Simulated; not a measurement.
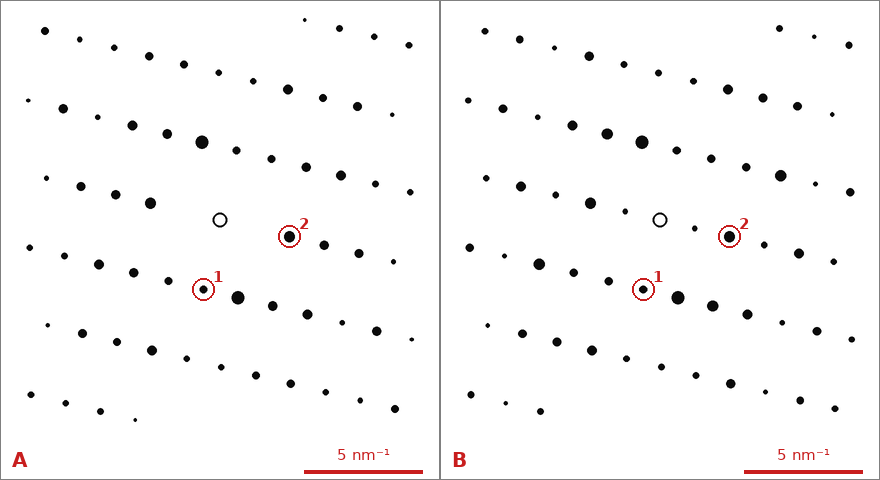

Kinematic electron diffraction patterns (200 kV, B = 0.5 Å², same scale) along [100] of the run's own cell, for the start and the end of one relaxation of Yb2SF2 with DFT, PAW plane waves, pbe. k mesh 7×7×4. The start is a generated model structure, and the relaxation ends in the nearest stationary point of its symmetry, not necessarily the ground state. Spot 1 is 0 -1 0 and spot 2 is 0 0 -2 in both.

Start structure:

```
CELL_PARAMETERS angstrom
1.90155 3.29358 0.00000
-1.90155 3.29358 0.00000
0.00000 0.00000 6.58112
ATOMIC_POSITIONS crystal
F 0.33330 0.33340 0.37200
F 0.66670 0.66660 0.62800
Yb 0.66670 0.66660 0.26800
Yb 0.33330 0.33340 0.73200
S 0.00000 0.00000 0.00000
```

Question: Which pattern belongs to the start structure, and which to the relaxed one?

Answer: A is the start: its cell gives d(1) = 3.294 Å, d(2) = 3.291 Å and an angle of 90.0°. The spot positions hardly differ, so the intensities decide: those computed from the start structure match A, and B is the relaxed structure.

Question: Name reflections whose intensity changes strongly on relaxation.

Answer: 0 0 1 comes into sight; 0 0 3 goes from 28 to 5.8 % of the strongest spot; 0 2 2 goes from 12 to 6.1 % of the strongest spot; 0 1 -2 goes from 31 to 16 % of the strongest spot.

Question: What did the relaxation do to the structure and the energy?

Answer: The cell was held fixed; with the mean shift removed, the atoms moved by up to 0.13 Å relative to the cell; the space group stayed P-3m1 (No. 164); the free energy fell by 45 meV an atom.

The run behind this (5 atoms in its input) took 49 s of wall time on 2 threads of Arm Neoverse V2, with a peak memory of 0.49 GiB. The command was `dft run input.yaml --threads 2 --pin off --max-ram 3584MiB --backend cpu --events-out ev --progress --plain --runs-dir out`. The host was shared, and the program was a development build.
